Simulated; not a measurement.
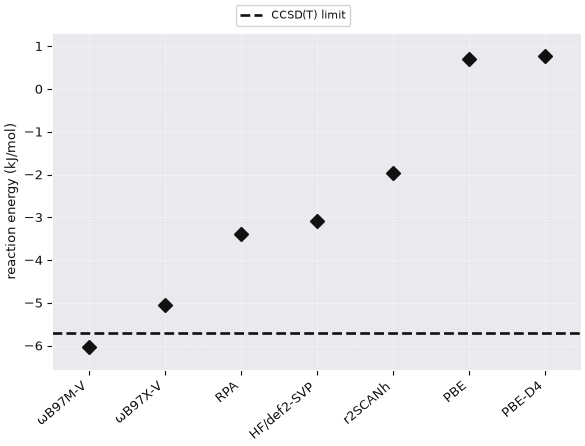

Electronic reaction energy of CH₅BBrN (CB(N)Br) + BSiH₄OCl (OB([SiH3])Cl) → CH₆B₂ClNO (CB(N)B(O)Cl) + SiH₃Br ([SiH3]Br) (SMILES in brackets) at several levels (functionals in def2-TZVPP unless a basis is named), isolated molecules at PBE0-D4 triple-zeta geometries, minima by their frequencies, no zero-point or thermal terms. The line is frozen-core CCSD(T) at the basis limit (MP2 extrapolated from triple and quadruple zeta, plus CCSD(T) less MP2 in a smaller set). RPA holds a correlation term that converges slowly with the basis, so part of the distance to the limit is basis error. No dispersion term is added to r2SCANh and PBE. The distance of HF/def2-SVP to the limit includes basis error.

Question: What range do the values span, the line included?

Answer: From −6.0 kJ/mol (ωB97M-V) to 0.8 kJ/mol (PBE-D4).

Question: Which level comes closest to the line (CCSD(T) limit), and which misses most?

Answer: Closest ωB97M-V (−6.0 kJ/mol), against −5.7 kJ/mol; farthest PBE-D4 (0.8 kJ/mol).

Caveats: no scalar relativity up to krypton; outer-core shells are correlated without core-valence functions, which makes the correlated values less sure; one conformer of each flexible molecule.
